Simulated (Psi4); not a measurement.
Field calculation of CH$_{4}$Si

The run: field calculation of CH$_{4}$Si. Method and program: CCD/cc-pVDZ, RHF, in an applied electric field (Psi4 1.11).

The geometry comes from this level: GFN2-xTB.

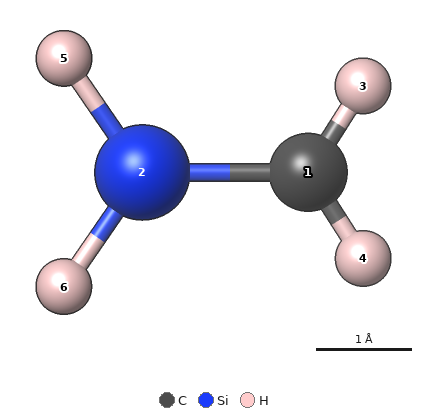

*The input geometry (ball-and-stick view, seen at a tilt; atoms are numbered from 1 in the order of the input).*

## Summary

```json
{"quantity": "outcome", "value": "converged"}
{"quantity": "total energy", "value": "−329.332049 hartree"}
{"quantity": "SCF energy", "value": "−329.056249 hartree"}
{"quantity": "MP2 energy", "value": "−329.300591 hartree"}
{"quantity": "correlation energy", "value": "−0.275800 hartree"}
{"quantity": "basis functions", "value": "52"}
{"quantity": "HOMO of the SCF reference", "value": "−8.35 eV"}
{"quantity": "LUMO of the SCF reference", "value": "2.27 eV"}
{"quantity": "hardware", "value": "1 thread of Intel Xeon @ 2.90GHz (Ice Lake), 192 GiB of memory available, shared host"}
{"quantity": "wall time", "value": "3.3 s"}
{"quantity": "peak memory", "value": "0.25 GiB"}
```

## Input (run.py)
```python
import psi4

psi4.set_memory('1600 MB')
psi4.set_num_threads(1)
psi4.set_output_file('psi4.out', False)

m = psi4.geometry("""
0 1
C     -0.738690    -0.547160    -0.265100
Si     0.611270     0.451760     0.218260
H     -1.408510    -0.996610     0.448130
H     -0.962920    -0.758160    -1.296740
H      0.952980     0.765970     1.600750
H      1.545870     1.084200    -0.705300
units angstrom
symmetry c1
no_reorient
no_com
""")

psi4.set_options({
    'basis': 'cc-pVDZ',
    'reference': 'rhf',
    'scf_type': 'df',
    'freeze_core': True,
    'cc_type': 'df',
    'perturb_h': True,
    'perturb_with': 'dipole',
    'perturb_dipole': [-0.0, -0.0, -0.002],
})

energy_value = psi4.energy("ccd")
print(f'ccd energy: {energy_value:.10f} Eh')
```

Run as:
```bash
python run.py
```

## What the program printed
```
Psi4 1.11 release

    For method 'CCD', SCF Algorithm Type (re)set to DISK_DF.

   => Loading Basis Set <=

    Name: CC-PVDZ
    Role: ORBITAL
    Keyword: BASIS

         ---------------------------------------------------------
                                   SCF
                              RHF Reference
                        1 Threads,   1525 MiB Core
         ---------------------------------------------------------

  ==> Geometry <==

    Molecular point group: c1
    Full point group: C1

    Geometry (in Angstrom), charge = 0, multiplicity = 1:

       Center              X                  Y                   Z               Mass
    ------------   -----------------  -----------------  -----------------  -----------------
         C           -0.738690000000    -0.547160000000    -0.265100000000    12.000000000000
         SI           0.611270000000     0.451760000000     0.218260000000    27.976926534650
         H           -1.408510000000    -0.996610000000     0.448130000000     1.007825032230
         H           -0.962920000000    -0.758160000000    -1.296740000000     1.007825032230
         H            0.952980000000     0.765970000000     1.600750000000     1.007825032230
         H            1.545870000000     1.084200000000    -0.705300000000     1.007825032230

  Running in c1 symmetry.

  Rotational constants: A =      3.68810  B =      0.43782  C =      0.39136 [cm^-1]
  Rotational constants: A = 110566.38771  B =  13125.38673  C =  11732.60798 [MHz]
  Nuclear repulsion =   50.783753204226088

  Charge       = 0
  Multiplicity = 1
  Electrons    = 24
  Nalpha       = 12
  Nbeta        = 12

  ==> Algorithm <==

  SCF Algorithm Type is DISK_DF.
  DIIS enabled.
  MOM disabled.
  Fractional occupation disabled.
  Guess Type is SAD.
  Energy threshold   = 1.00e-08
  Density threshold  = 1.00e-08
  Integral threshold = 1.00e-12

  ==> Primary Basis <==

  Basis Set: CC-PVDZ
    Blend: CC-PVDZ
    Number of shells: 26
    Number of basis functions: 52
    Number of Cartesian functions: 54
    Spherical Harmonics?: true
    Max angular momentum: 2

   => Loading Basis Set <=

    Name: (CC-PVDZ AUX)
    Role: JKFIT
    Keyword: DF_BASIS_SCF

  ==> Integral Setup <==

  ==> DiskDFJK: Density-Fitted J/K Matrices <==

    J tasked:                  Yes
    K tasked:                  Yes
    wK tasked:                  No
    Integrals threads:           1
    Memory [MiB]:             1144
    Algorithm:                Core
    Integral Cache:           SAVE
    Schwarz Cutoff:          1E-12
    Fitting Condition:       1E-10

   => Auxiliary Basis Set <=

  Basis Set: (CC-PVDZ AUX)
    Blend: CC-PVDZ-JKFIT
    Number of shells: 96
    Number of basis functions: 274
    Number of Cartesian functions: 311
    Spherical Harmonics?: true
    Max angular momentum: 3

  Perturbing V by -0.002000 mu(z).
  Minimum eigenvalue in the overlap matrix is 1.4203497061E-02.
  Reciprocal condition number of the overlap matrix is 3.2442927616E-03.
    Using symmetric orthogonalization.

  ==> Pre-Iterations <==

  SCF Guess: Superposition of Atomic Densities via on-the-fly atomic UHF (no occupation information).

   -------------------------
    Irrep   Nso     Nmo
   -------------------------
     A         52      52
   -------------------------
    Total      52      52
   -------------------------

  ==> Iterations <==

                           Total Energy        Delta E     RMS |[F,P]|

   @DF-RHF iter SAD:  -328.35804533885550   -3.28358e+02   0.00000e+00
   @DF-RHF iter   1:  -328.95912426086164   -6.01079e-01   7.20002e-03 ADIIS/DIIS
   @DF-RHF iter   2:  -329.01745578120546   -5.83315e-02   4.84113e-03 ADIIS/DIIS
   @DF-RHF iter   3:  -329.05465217561675   -3.71964e-02   5.74327e-04 ADIIS/DIIS
   @DF-RHF iter   4:  -329.05608663974510   -1.43446e-03   1.80770e-04 ADIIS/DIIS
   @DF-RHF iter   5:  -329.05620852540761   -1.21886e-04   7.56745e-05 DIIS
   @DF-RHF iter   6:  -329.05624457127527   -3.60459e-05   2.33271e-05 DIIS
   @DF-RHF iter   7:  -329.05624852112555   -3.94985e-06   2.10593e-06 DIIS
   @DF-RHF iter   8:  -329.05624854325845   -2.21329e-08   3.92055e-07 DIIS
   @DF-RHF iter   9:  -329.05624854391760   -6.59156e-10   5.15000e-08 DIIS
   @DF-RHF iter  10:  -329.05624854392863   -1.10276e-11   8.33427e-09 DIIS
  Energy and wave function converged.

  ==> Post-Iterations <==

    Orbital Energies [Eh]
    ---------------------

    Doubly Occupied:

       1A    -68.785949     2A    -11.227248     3A     -6.137433
       4A     -4.243589     5A     -4.242720     6A     -4.242178
       7A     -0.907005     8A     -0.687835     9A     -0.573701
      10A     -0.498790    11A     -0.492209    12A     -0.306751

    Virtual:

      13A      0.083414    14A      0.174934    15A      0.190034
      16A      0.216241    17A      0.257934    18A      0.263664
      19A      0.371371    20A      0.413484    21A      0.477419
      22A      0.520470    23A      0.530477    24A      0.607672
      25A      0.617729    26A      0.623594    27A      0.655273
      28A      0.787256    29A      0.861529    30A      0.876539
      31A      0.891660    32A      0.937589    33A      1.082344
      34A      1.145411    35A      1.229968    36A      1.234252
      37A      1.538473    38A      1.641371    39A      1.689301
      40A      1.699543    41A      1.734746    42A      1.802775
      43A      1.922431    44A      1.973381    45A      2.032686
      46A      2.120270    47A      2.145648    48A      2.161380
      49A      2.382481    50A      2.455352    51A      2.816393
      52A      2.882841

    Final Occupation by Irrep:
              A
    DOCC [    12 ]
    NA   [    12 ]
    NB   [    12 ]

  @DF-RHF Final Energy:  -329.05624854392863

   => Energetics <=

    Nuclear Repulsion Energy =             50.7837532042260875
    One-Electron Energy =                -554.9891861216040070
    Two-Electron Energy =                 175.1491843734493159
    Total Energy =                       -329.0562485439286320

Computation Completed

Properties will be evaluated at   0.000000,   0.000000,   0.000000 [a0]

Properties computed using the SCF density matrix

 Multipole Moments:

 ------------------------------------------------------------------------------------
     Multipole            Electronic (a.u.)      Nuclear  (a.u.)        Total (a.u.)
 ------------------------------------------------------------------------------------

 L = 1.  Multiply by 2.5417464519 to convert [e a0] to [Debye]
 Dipole X            :         -7.7665512            8.0371186            0.2705674
 Dipole Y            :         -5.7274575            5.9282220            0.2007645
 Dipole Z            :         -2.6987037            2.8570391            0.1583354
 Magnitude           :                                                    0.3722677

 ------------------------------------------------------------------------------------

	total time  =          1 seconds =       0.02 minutes
  Constructing Basis Sets for DFOCC...

   => Loading Basis Set <=

    Name: (CC-PVDZ AUX)
    Role: JKFIT
    Keyword: DF_BASIS_SCF

   => Loading Basis Set <=

    Name: (CC-PVDZ AUX)
    Role: RIFIT
    Keyword: DF_BASIS_CC

  Module DFOCC Options:
  ----------------------------------------------------------------------------
  ACTIVE                        => (empty)
  BASIS_RELATIVISTIC            => (empty)
  BENCH                         => (empty)
  CC_DIIS_MAX_VECS              => (empty)
  CC_DIIS_MIN_VECS              => (empty)
  CC_LAMBDA                     => (empty)
  CC_MAXITER                    => (empty)
  CC_TYPE                       => DF              !
  CHOLESKY                      => FALSE           !
  CHOLESKY_TOLERANCE            => (empty)
  CI_TYPE                       => (empty)
  COMPUT_S2                     => (empty)
  CUBEPROP_BASIS_FUNCTIONS      => (empty)
  CUBEPROP_FILEPATH             => (empty)
  CUBEPROP_ISOCONTOUR_THRESHOLD => (empty)
  CUBEPROP_ORBITALS             => (empty)
  CUBEPROP_TASKS                => (empty)
  CUBIC_BASIS_TOLERANCE         => (empty)
  CUBIC_BLOCK_MAX_POINTS        => (empty)
  CUBIC_GRID_OVERAGE            => (empty)
  CUBIC_GRID_SPACING            => (empty)
  CUTOFF                        => (empty)
  DDX                           => (empty)
  DEBUG                         => (empty)
  DERTYPE                       => (empty)
  DF_BASIS_CC                   => (empty)
  DIE_IF_NOT_CONVERGED          => (empty)
  DKH_ORDER                     => (empty)
  DOCC                          => (empty)
  DO_DIIS                       => (empty)
  DO_LEVEL_SHIFT                => (empty)
  DO_SCS                        => FALSE           !
  DO_SOS                        => FALSE           !
  E3_SCALE                      => (empty)
  EKT_IP                        => (empty)
  EXTERNAL_POTENTIAL_SYMMETRY   => (empty)
  E_CONVERGENCE                 => 1e-06           !
  FREEZE_CORE                   => 1               !
  FREEZE_CORE_POLICY            => (empty)
  FROZEN_DOCC                   => (empty)
  FROZEN_UOCC                   => (empty)
  HESS_TYPE                     => (empty)
  INTEGRAL_CUTOFF               => (empty)
  INTEGRAL_PACKAGE              => (empty)
  LEVEL_SHIFT                   => (empty)
  LINEQ_SOLVER                  => (empty)
  LITERAL_CFOUR                 => (empty)
  LS_THC_BASIS_TOLERANCE        => (empty)
  LS_THC_DF                     => (empty)
  LS_THC_PRUNING_SCHEME         => (empty)
  LS_THC_RADIAL_POINTS          => (empty)
  LS_THC_SPHERICAL_POINTS       => (empty)
  LS_THC_S_EPSILON              => (empty)
  LS_THC_WEIGHTS_TOLERANCE      => (empty)
  MAT_NUM_COLUMN_PRINT          => (empty)
  MAX_MOGRAD_CONVERGENCE        => (empty)
  MAX_RADIAL_MOMENT             => (empty)
  MBIS_D_CONVERGENCE            => (empty)
  MBIS_MAXITER                  => (empty)
  MBIS_PRUNING_SCHEME           => (empty)
  MBIS_RADIAL_POINTS            => (empty)
  MBIS_SPHERICAL_POINTS         => (empty)
  MOLDEN_WITH_VIRTUAL           => (empty)
  MOLDEN_WRITE                  => (empty)
  MO_DIIS_NUM_VECS              => (empty)
  MO_MAXITER                    => (empty)
  MO_STEP_MAX                   => (empty)
  MP2_AMP_TYPE                  => (empty)
  MP2_OS_SCALE                  => (empty)
  MP2_SOS_SCALE                 => (empty)
  MP2_SOS_SCALE2                => (empty)
  MP2_SS_SCALE                  => (empty)
  MP2_TYPE                      => (empty)
  MP_TYPE                       => (empty)
  NAT_ORBS                      => FALSE           !
  NUM_FROZEN_DOCC               => (empty)
  NUM_FROZEN_UOCC               => (empty)
  NUM_GPUS                      => (empty)
  OCC_ORBS_PRINT                => (empty)
  OEPROP                        => (empty)
  OO_SCALE                      => (empty)
  OPT_METHOD                    => (empty)
  ORBITAL_OPTIMIZER_PACKAGE     => (empty)
  ORB_OPT                       => FALSE           !
  ORB_RESP_SOLVER               => (empty)
  ORTH_TYPE                     => (empty)
  PARENT_SYMMETRY               => (empty)
  PCG_BETA_TYPE                 => (empty)
  PCG_CONVERGENCE               => (empty)
  PCG_MAXITER                   => (empty)
  PCM                           => (empty)
  PE                            => (empty)
  PPL_TYPE                      => (empty)
  PRINT                         => (empty)
  PRINT_NOONS                   => (empty)
  PROPERTIES                    => (empty)
  PROPERTIES_ORIGIN             => (empty)
  PUREAM                        => (empty)
  QCHF                          => (empty)
  QC_MODULE                     => (empty)
  RAS1                          => (empty)
  RAS2                          => (empty)
  RAS3                          => (empty)
  RAS4                          => (empty)
  READ_SCF_3INDEX               => (empty)
  REGULARIZATION                => (empty)
  REG_PARAM                     => (empty)
  RELATIVISTIC                  => (empty)
  REMP_A                        => (empty)
  RESTRICTED_DOCC               => (empty)
  RESTRICTED_UOCC               => (empty)
  RMS_MOGRAD_CONVERGENCE        => (empty)
  R_CONVERGENCE                 => (empty)
  SCF_TYPE                      => DISK_DF         !
  SCREENING                     => (empty)
  SCS_TYPE                      => (empty)
  SOCC                          => (empty)
  SOS_TYPE                      => (empty)
  TRIPLES_IABC_TYPE             => (empty)
  WFN                           => (empty)
  WFN_TYPE                      => DF-CCD          !
  WRITER_FILE_LABEL             => (empty)
  ZORA_BASIS_TOLERANCE          => (empty)
  ZORA_NR_DEBUG                 => (empty)
  ZORA_PRUNING_SCHEME           => (empty)
  ZORA_RADIAL_POINTS            => (empty)
  ZORA_SPHERICAL_POINTS         => (empty)

	For this residual convergence, default PCG convergence is:     1.00e-07
	For this energy convergence, default residual convergence is:     3.16e-07

 ==============================================================================
 ==============================================================================
 ==============================================================================

                       DF-CCD

 ==============================================================================
 ==============================================================================
 ==============================================================================

	MO spaces...

	 FC   OCC   VIR   FV
	----------------------
	  6    6    40    0

	Number of basis functions in the DF-CC basis: 188

	Total memory requirement for DF+CC int:      4.45 MB
	Memory for high mem Wabef algorithm   :     10.65 MB
	I will use the HIGH_MEM Wabef algorithm!

	Computing DF-MP2 energy ...
	=======================================================================
	Nuclear Repulsion Energy (a.u.)    :    50.78375320422609
	DF-HF Energy (a.u.)                :  -329.05624854392863
	REF Energy (a.u.)                  :  -329.05624854392863
	DF-MP2 Correlation Energy (a.u.)   :    -0.24434240760172
	DF-MP2 Total Energy (a.u.)         :  -329.30059095153035
	=======================================================================

 ==============================================================================
 ================ Performing DF-CCD iterations... =============================
 ==============================================================================

  Iter       E_corr                  DE                 T2 RMS
  ----   ----------------      ----------------       ----------
   1      -0.2660402626         -0.0216978550         2.25e-04
   2      -0.2753057098         -0.0092654472         8.60e-05
   3      -0.2756859799         -0.0003802702         2.37e-05
   4      -0.2757902516         -0.0001042717         8.48e-06
   5      -0.2758042618         -0.0000140102         1.99e-06
   6      -0.2757987113          0.0000055505         4.92e-07
   7      -0.2758002066         -0.0000014953         1.23e-07
   8      -0.2758000609          0.0000001457         3.69e-08

 ==============================================================================
 ===================== DF-CCD ITERATIONS ARE CONVERGED ========================
 ==============================================================================

	=======================================================================
	================ CCD FINAL RESULTS ====================================
	=======================================================================
	Nuclear Repulsion Energy (a.u.)    :    50.78375320422609
	SCF Energy (a.u.)                  :  -329.05624854392863
	REF Energy (a.u.)                  :  -329.05624854392863
	DF-CCD Correlation Energy (a.u.)   :    -0.27580006090098
	DF-CCD Total Energy (a.u.)         :  -329.33204860482959
	=======================================================================

	total time  =          0 seconds =       0.00 minutes
```

## Standard output
```
ccd energy: -329.3320486048 Eh
```

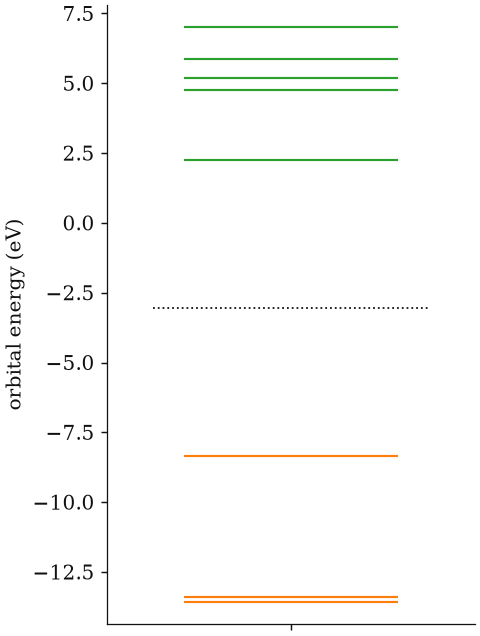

*Orbital energies near the frontier (SCF reference); the dotted line parts filled from empty levels, and levels within 0.02 eV of each other stand side by side.*

Highest filled −8.35 eV, lowest empty 2.27 eV, 10.62 eV apart.
